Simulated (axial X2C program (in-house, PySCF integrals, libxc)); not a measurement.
# All-electron X2C curves of GeV, part 2 of 2

Computed with an in-house X2C program for linear molecules on PySCF integrals; all-electron X2C, Ge dyall-cv3z, V dyall-cv3z.

**9. PBE0, 2c**

State followed: Ω = 5/2 (excess of +ω over −ω: ω = 5/2). The scan is laid around 2.429 Å, a first estimate of the minimum, and this SCF restarts from the orbitals of the search.

Output at 2.429 Å:

```text
two-component X2C + atomic mean field  PBE0
basis functions 224  fitting functions 1255  grid points 5799
iter        total energy     max residual
   1      -3046.714011232     8.50e-05
   2      -3046.714011236     2.94e-05
   3      -3046.714011236     8.22e-05
   4      -3046.714011245     3.20e-05
   5      -3046.714011247     5.43e-06
converged
one-electron -4545.30840174  Coulomb 1464.63428214  exact exchange -30.75955962  xc functional -94.67755266  nuclear repulsion 160.34352706  atomic mean-field constant -0.94630643
```

Along the bond, energies from the lowest point:

| R (Å) | E (eV) | μ (D) | HOMO (eV) | LUMO (eV) | iterations |
| --- | --- | --- | --- | --- | --- |
| 2.283 | 0.1080 | 3.20 | -4.84 | -2.33 | 40 |
| 2.356 | 0.0228 | 3.29 | -4.87 | -2.26 | 49 |
| 2.429 | 0.0000 | 3.36 | -4.89 | -2.20 | 5 |
| 2.514 | 0.0324 | 3.43 | -4.91 | -2.19 | 38 |
| 2.599 | 0.1106 | 3.47 | -4.93 | -2.29 | 39 |
| 2.708 | 0.2549 | 3.48 | -4.92 | -2.45 | 45 |

Dipoles are positive if V is the positive end.

Outer spinors at the reference distance:

```csv
ω,occupied,ε (eV),atomic character,λ mixture
-3/2,yes,-32.30,100% Ge d,"89% δ, 11% π"
3/2,yes,-32.20,100% Ge d,"83% δ, 17% π"
-1/2,yes,-32.14,100% Ge d,"65% π, 35% σ"
1/2,yes,-32.12,100% Ge d,"60% π, 40% σ"
5/2,yes,-31.79,100% Ge d,100% δ
-5/2,yes,-31.67,100% Ge d,100% δ
3/2,yes,-31.63,100% Ge d,"83% π, 17% δ"
-3/2,yes,-31.61,100% Ge d,"89% π, 11% δ"
-1/2,yes,-31.58,100% Ge d,"65% σ, 35% π"
1/2,yes,-31.57,100% Ge d,"60% σ, 40% π"
1/2,yes,-12.99,"67% Ge s, 12% V p, 10% V d",100% σ
-1/2,yes,-11.83,"69% Ge s, 11% V p, 9% V d",100% σ
1/2,yes,-6.44,"81% V d, 13% Ge p, 4% Ge s",100% σ
-3/2,yes,-5.84,100% V d,100% δ
5/2,yes,-5.80,100% V d,100% δ
1/2,yes,-5.46,"50% V s, 37% Ge p, 6% V d",100% σ
-1/2,yes,-5.40,"51% Ge p, 38% V d, 8% V p","99% π, 1% σ"
3/2,yes,-5.35,"47% Ge p, 43% V d, 7% V p",100% π
-1/2,yes,-4.89,"67% Ge p, 20% V s, 8% V d","99% σ, 1% π"
1/2,no,-2.20,"65% Ge p, 18% V d, 13% V p","95% π, 5% σ"
3/2,no,-2.11,"54% V d, 23% Ge p, 20% V p",100% π
-3/2,no,-2.11,"66% Ge p, 19% V d, 12% V p",100% π
-1/2,no,-2.08,"58% V d, 20% Ge p, 19% V p",100% π
```

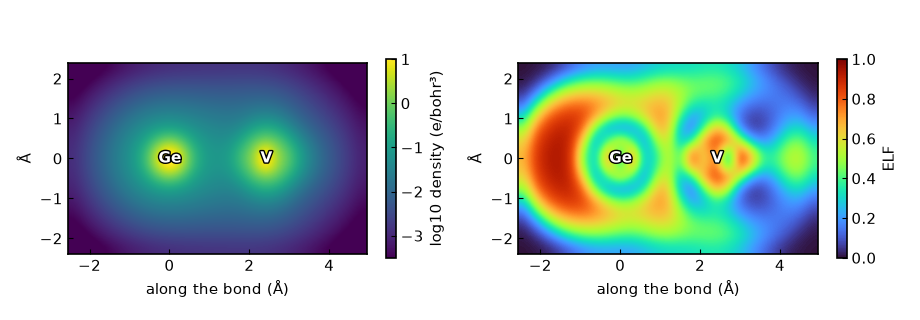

PBE0 fields in a plane through the axis, from a grid of 0.3 Å; Ge lies at z = 0 and V at z = 2.429 Å; the ELF is damped to zero where the density is low.

Re = 2.424 Å, ωe = 285.8 cm⁻¹, ωexe = 0.97 cm⁻¹, Be = 0.09511 cm⁻¹, De = 1.85 eV, μ = 3.36 D.

**10. HF, 2c**

Output at 2.429 Å:

```text
two-component X2C + atomic mean field  HF
basis functions 224  fitting functions 1255  grid points 5799
iter        total energy     max residual
   1      -3044.315137443     2.87e-01
   2      -3044.361443376     3.11e-02
   3      -3044.376134876     1.21e-01
   4      -3044.385253608     4.42e-02
   5      -3044.391279587     2.33e-02
   6      -3044.393655131     3.06e-02
   7      -3044.396361823     1.89e-02
   8      -3044.397483321     3.87e-03
   9      -3044.397940820     7.22e-03
  10      -3044.397997308     2.42e-03
  11      -3044.398013662     7.78e-04
  12      -3044.398015336     3.50e-04
  13      -3044.398015965     9.14e-05
  14      -3044.398016127     1.13e-04
  15      -3044.398016233     7.72e-05
  16      -3044.398016353     3.99e-05
  17      -3044.398016439     5.29e-05
  18      -3044.398016504     4.84e-05
  19      -3044.398016533     1.71e-05
  20      -3044.398016546     1.36e-05
  21      -3044.398016553     1.27e-05
  22      -3044.398016556     7.94e-06
  23      -3044.398016558     5.31e-06
  24      -3044.398016559     4.14e-06
  25      -3044.398016559     3.75e-06
  26      -3044.398016559     1.26e-06
converged
one-electron -4543.49714066  Coulomb 1462.97047118  exact exchange -123.26856771  xc functional 0.00000000  nuclear repulsion 160.34352706  atomic mean-field constant -0.94630643
```

No constants are quoted: the lowest point is the long end of the scan.

**11. BHandHLYP, 2c**

The SCF at the reference distance of 2.429 Å:

```text
two-component X2C + atomic mean field  BHandHLYP
basis functions 224  fitting functions 1255  grid points 5799
iter        total energy     max residual
   1      -3047.091834938     9.58e-02
   2      -3047.096579983     1.26e-02
   3      -3047.096648807     8.47e-02
   4      -3047.099659706     1.81e-02
   5      -3047.099966739     4.60e-03
   6      -3047.100136672     4.24e-03
   7      -3047.100153983     4.83e-04
   8      -3047.100163103     1.61e-03
   9      -3047.100168813     1.07e-03
  10      -3047.100174707     1.76e-04
  11      -3047.100176924     3.57e-04
  12      -3047.100178022     2.62e-04
  13      -3047.100178311     4.75e-05
  14      -3047.100178427     5.65e-05
  15      -3047.100178497     6.82e-05
  16      -3047.100178534     2.74e-05
  17      -3047.100178546     8.94e-06
  18      -3047.100178549     9.34e-06
converged
one-electron -4545.04838092  Coulomb 1464.40929767  exact exchange -61.55529002  xc functional -64.30302591  nuclear repulsion 160.34352706  atomic mean-field constant -0.94630643
```

Re = 2.474 Å, ωe = 257.6 cm⁻¹, Be = 0.09131 cm⁻¹, De = 1.49 eV, μ = 3.75 D.

**12. Correlated methods, 2c**

Correlated methods: 9 electrons correlated (frozen shells, counted by type: Ge 3 s, 2 p, 1 d; V 3 s, 2 p), 317 virtual spinors in MP2, 90 natural virtuals in coupled cluster.

Output of the correlated part at 2.429 Å:

```text
correlated 9  virtual 317  natural virtual 90  E(MP2) -0.126523618  MP2 remainder -0.006737056
iter   CCSD correlation   residual
   1     -0.137867776   1.52e-01
   2     -0.148925608   9.54e-02
   3     -0.155365146   6.65e-02
   4     -0.160840580   4.62e-02
   5     -0.162792374   2.30e-02
   6     -0.163415779   1.32e-02
   7     -0.163948863   8.87e-03
   8     -0.164121005   4.75e-03
   9     -0.164216839   2.64e-03
  10     -0.164249631   1.41e-03
  11     -0.164256197   8.51e-04
  12     -0.164254600   4.86e-04
  13     -0.164253842   3.22e-04
  14     -0.164254790   2.05e-04
  15     -0.164259393   1.42e-04
  16     -0.164264075   1.06e-04
  17     -0.164267288   7.56e-05
  18     -0.164269118   5.35e-05
  19     -0.164269937   3.14e-05
  20     -0.164270290   1.76e-05
  21     -0.164270152   1.09e-05
  22     -0.164270075   6.93e-06
  23     -0.164269789   5.06e-06
  24     -0.164269698   3.00e-06
  25     -0.164269693   1.76e-06
(T) -0.012423851  T1 0.1356  D1 0.2358  max T2 0.123
```

MP2: No constants are quoted: the reference changes its character somewhere along the scan, so the fit is set aside.

CCSD: No constants are quoted: the reference changes its character somewhere along the scan, so the fit is set aside.

CCSD(T): No constants are quoted: the reference changes its character somewhere along the scan, so the fit is set aside.

**13. A higher determinant, 2c**

State: Ω = 1/2 (excess of +ω over −ω: ω = 1/2).

Output at the reference distance:

```text
two-component X2C + atomic mean field  PBE0
basis functions 224  fitting functions 1255  grid points 5799
iter        total energy     max residual
   1      -3046.704445021     8.28e-05
   2      -3046.704445188     5.35e-05
   3      -3046.704445217     7.27e-05
   4      -3046.704445226     5.42e-05
   5      -3046.704445281     2.70e-05
   6      -3046.704445285     1.99e-05
converged
one-electron -4545.35763363  Coulomb 1464.67757119  exact exchange -30.75879967  xc functional -94.66280380  nuclear repulsion 160.34352706  atomic mean-field constant -0.94630643
```

| R (Å) | E above the lowest PBE0 point (eV) |
| --- | --- |
| 2.283 | 0.368 |
| 2.356 | 0.290 |
| 2.429 | 0.260 |
| 2.514 | 0.271 |
| 2.599 | 0.317 |
| 2.708 | 0.409 |

Re = 2.449 Å, ωe = 237.6 cm⁻¹, ωexe = 0.968 cm⁻¹, Be = 0.09321 cm⁻¹, μ = 2.99 D. Te = 0.26 eV.

**14. The 2c curves together**

Energy (eV) of the followed determinant, 2c, from each level's lowest point:

| R (Å) | PBE0 | HF (jumps) | MP2 (its reference jumps) | CCSD (its reference jumps) | CCSD(T) (its reference jumps) | BHandHLYP |
| --- | --- | --- | --- | --- | --- | --- |
| 2.283 | 0.108 | 0.659 | 0.405 | 0.188 | 0.170 | 0.170 |
| 2.356 | 0.023 | 0.433 | 0.274 | 0.067 | 0.054 | 0.055 |
| 2.429 | 0.000 | 0.278 | 0.203 | 0.009 | 0.001 | 0.003 |
| 2.514 | 0.032 | 0.167 | 0.176 | 0.000 | 0.000 | 0.000 |
| 2.599 | 0.111 | 0.009 | 0.000 | 0.028 | 0.083 | 0.043 |
| 2.708 | 0.255 | 0.000 | 0.045 | 0.092 | 0.157 | 0.141 |

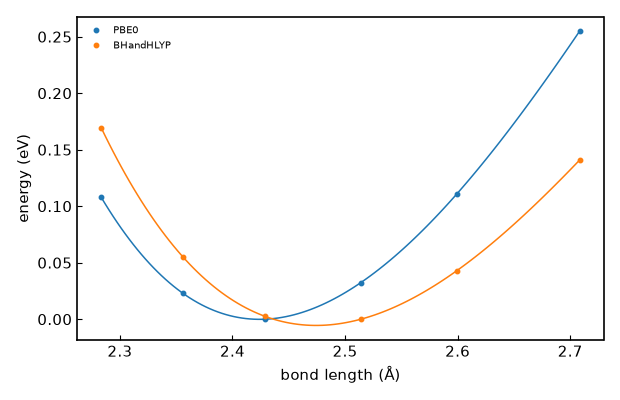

Curves of the followed state, 2c, each from its own lowest point. Left out: HF, MP2, CCSD, CCSD(T).

The whole job took 4.6 min on 1 thread of Arm Neoverse V1, shared host; peak memory 0.66 GiB.

**15. Results**

The summary covers parts 1 to 2.

Lowest determinant that the search found at its distance, spin-free: M_S = 5/2, Λ = 0 (beyond closed shells: σα, π+α, π-α, δ+α, δ-α).

Lowest determinant that the search found at its distance, 2c: Ω = 5/2 (excess of +ω over −ω: ω = 5/2).

| Hamiltonian | level | Re (Å) | ωe (cm⁻¹) | De (eV) | μ (D) |
| --- | --- | --- | --- | --- | --- |
| spin-free | PBE0 | 2.424 | 286.3 | 1.86 | 3.36 |
| spin-free | BHandHLYP | 2.474 | 258.1 | 1.53 | 3.77 |
| 2c | PBE0 | 2.424 | 285.8 | 1.85 | 3.36 |
| 2c | BHandHLYP | 2.474 | 257.6 | 1.49 | 3.75 |

Dipoles are positive if V is the positive end. No constants: spin-free HF (the lowest point is the long end of the scan); spin-free MP2 (the reference changes its character somewhere along the scan, so the fit is set aside); spin-free CCSD (the reference changes its character somewhere along the scan, so the fit is set aside); spin-free CCSD(T) (the reference changes its character somewhere along the scan, so the fit is set aside); 2c HF (the lowest point is the long end of the scan); 2c MP2 (the reference changes its character somewhere along the scan, so the fit is set aside); 2c CCSD (the reference changes its character somewhere along the scan, so the fit is set aside); 2c CCSD(T) (the reference changes its character somewhere along the scan, so the fit is set aside).

Time per point (s) on 1 thread of Arm Neoverse V1, shared host (2c runs); the times are rough: PBE0 3.1, BHandHLYP 3.4.

What this shows: At PBE0, going from spin-free to two-component changes Re by +1 mÅ, ωe by -0.2 %; the spin-free picture holds up (part of it comes from the scalar share of the two-electron terms). It costs about 1.8 times the time. De moves by -0.01 eV; both De rest on single-determinant atoms, which can miss part of an open shell's spin–orbit lowering.

De refers to Ge + V, each in the lowest determinant found, which need not be this curve's own limit. Each curve is one determinant whose occupation by symmetry is held fixed; it was picked as the lowest of a PBE0 search that is not exhaustive. De is counted from the lowest determinant-based energies of the atoms at the same level, without counterpoise correction. Density functionals use the spin component along the axis (collinear). With several unpaired electrons one determinant need not be a pure state. The spin-free determinant is spin-contaminated at some levels.
